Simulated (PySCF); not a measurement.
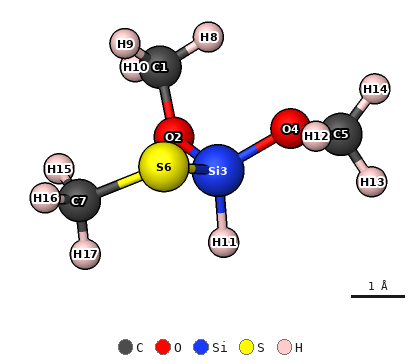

*The structure as given in the input (ball-and-stick view, seen at a tilt; atoms are numbered from 1 in the order of the input).*

## NMR shielding calculation, with input and output: C3H10O2SSi

The run: NMR shielding calculation of C3H10O2SSi, SMILES CO[SiH](OC)SC. Method and program: GIAO PBE0/pcSseg-1 NMR shielding, non-relativistic, gas phase (PySCF 2.14.0).

The geometry comes from this level: GFN2-xTB. Figures and captions count atoms from 1; the log counts them from 0 in places.

Input
```
{"job": {"kind": "nmr", "xc": "PBE0", "basis": "pcSseg-1"}, "charge": 0, "multiplicity": 1}
C     -0.444133     2.382596     0.439064
O     -0.430554     1.307248    -0.461401
Si     0.273544    -0.138174    -0.367693
O      1.786327     0.038005     0.165815
C      2.703552    -0.951252     0.541481
S     -0.740060    -1.490775     0.963838
C     -2.447112    -1.264200     0.373769
H      0.571192     2.643787     0.738931
H     -1.025217     2.133895     1.330440
H     -0.904575     3.230379    -0.069373
H      0.128210    -0.588749    -1.738430
H      2.225580    -1.706420     1.167807
H      3.117553    -1.434266    -0.345828
H      3.505440    -0.466226     1.098389
H     -2.714914    -0.214499     0.430275
H     -3.087398    -1.852496     1.021746
H     -2.524432    -1.616823    -0.649280
```

The first line tells a small driver script what to run in PySCF; the rest is the geometry in Å.

Launched with:
```bash
OMP_NUM_THREADS=1 python <driver script> task.json out
```

Output
```
coarse grid: 14880 points
cycle   1  E = -957.7311767811  dE =  7.753e-01  |g| = 8.608e-01  |ddm| = 3.586e+00
cycle   2  E = -957.5556770711  dE =  1.755e-01  |g| = 1.310e+00  |ddm| = 1.658e+00
cycle   3  E = -957.8623136055  dE = -3.066e-01  |g| = 9.313e-02  |ddm| = 1.100e+00
cycle   4  E = -957.8640021590  dE = -1.689e-03  |g| = 3.640e-02  |ddm| = 1.384e-01
cycle   5  E = -957.8643214652  dE = -3.193e-04  |g| = 6.787e-03  |ddm| = 5.125e-02
cycle   6  E = -957.8643324260  dE = -1.096e-05  |g| = 2.222e-03  |ddm| = 1.025e-02
cycle   7  E = -957.8643336718  dE = -1.246e-06  |g| = 4.361e-04  |ddm| = 2.673e-03
final grid: 133432 points
cycle   8  E = -957.9287351525  dE = -2.309e-05  |g| = 1.275e-02  |ddm| = 2.235e-02
cycle   9  E = -957.9287107826  dE =  2.437e-05  |g| = 1.727e-02  |ddm| = 1.775e-02
cycle  10  E = -957.9287656299  dE = -5.485e-05  |g| = 1.520e-03  |ddm| = 1.091e-02
cycle  11  E = -957.9287661283  dE = -4.984e-07  |g| = 1.367e-04  |ddm| = 1.446e-03
cycle  12  E = -957.9287661324  dE = -4.168e-09  |g| = 6.586e-05  |ddm| = 2.296e-04
cycle  13  E = -957.9287661335  dE = -1.045e-09  |g| = 2.018e-05  |ddm| = 7.632e-05
cycle  14  E = -957.9287661336  dE = -9.663e-11  |g| = 3.419e-06  |ddm| = 1.793e-05
```

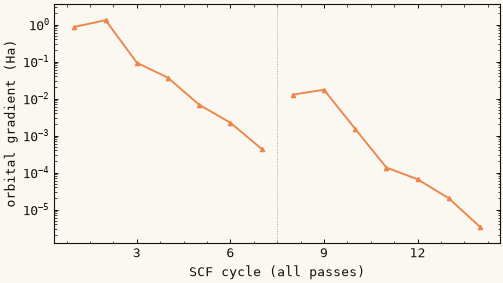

*Convergence of the self-consistent field: orbital gradient against the SCF cycle. The dotted line marks the change from a coarse to the final integration grid.*

The first 7 cycles use a coarse grid, the final grid takes over at cycle 8, and the field converges after 14 cycles in all.

```
converged SCF energy = -957.9287661336

GIAO shielding tensors (ppm)
atom      isotropic    diamagn.    paramagn.     s11        s22        s33       span
  0 C      136.000     243.228    -107.228    110.689    112.309    185.003     74.314
  1 O      304.476     399.609     -95.133    265.211    318.702    329.517     64.307
  2 Si     377.480     883.005    -505.525    354.992    380.216    397.233     42.241
  3 O      310.764     400.775     -90.010    255.674    322.418    354.202     98.528
  4 C      134.334     242.451    -108.118    108.670    110.065    184.267     75.597
  5 S      670.254    1061.562    -391.308    596.044    629.819    784.898    188.854
  6 C      176.590     251.659     -75.069    167.462    170.857    191.451     23.989
  7 H       27.790      29.483      -1.693     22.822     26.362     34.185     11.363
  8 H       27.876      29.932      -2.056     23.026     26.477     34.126     11.100
  9 H       27.900      27.961      -0.061     23.498     25.402     34.802     11.304
 10 H       26.705      32.162      -5.457     22.961     24.438     32.716      9.755
 11 H       28.049      29.549      -1.499     22.545     27.942     33.662     11.116
 12 H       27.921      28.039      -0.118     23.721     25.217     34.825     11.105
 13 H       27.809      27.660       0.149     23.402     25.399     34.626     11.224
 14 H       29.668      31.721      -2.053     22.822     29.345     36.838     14.016
 15 H       29.736      29.261       0.475     23.970     26.865     38.373     14.403
 16 H       29.745      30.751      -1.006     24.085     27.367     37.782     13.697
```

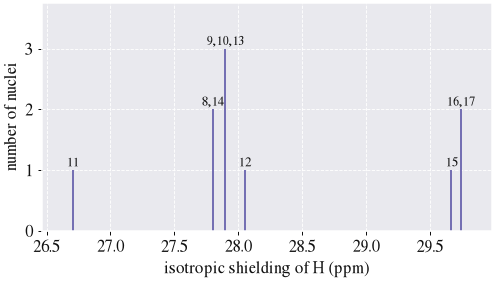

*Isotropic shieldings of the hydrogen nuclei in this fixed geometry, labelled by atom number; shielding grows to the right, so chemical shift grows to the left.*

The least shielded is H11 (26.7 ppm), the most shielded H17 (29.7 ppm).

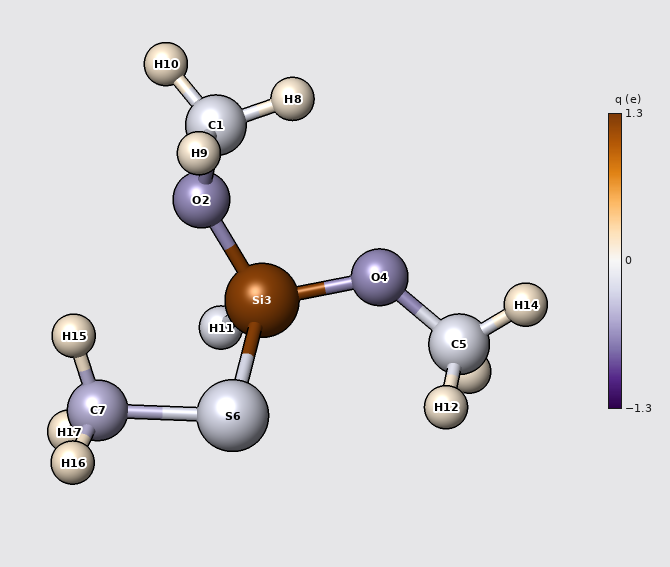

*IAO charges, as the colour of each atom (ball-and-stick view, seen at a tilt; atoms are numbered from 1 in the order of the input).*

By element: C −0.49 to −0.20, O −0.64, Si +1.25, S −0.24 and H −0.18 to +0.17 e.

Key numbers

- outcome: converged
- total energy: −957.928766 hartree
- HOMO: −6.83 eV
- LUMO: 0.49 eV
- dipole moment: 0.52 D
- isotropic shielding, C: 134.3 to 176.6 ppm
- isotropic shielding, O: 304.5 to 310.8 ppm
- isotropic shielding, Si: 377.5 ppm
- isotropic shielding, S: 670.3 ppm
- isotropic shielding, H: 26.7 to 29.7 ppm
- hardware: 1 CPU thread, shared host
- wall time: 27 s
- peak memory: 0.77 GiB

Hardware: one thread of Arm Neoverse V2. The machine was shared with other jobs.
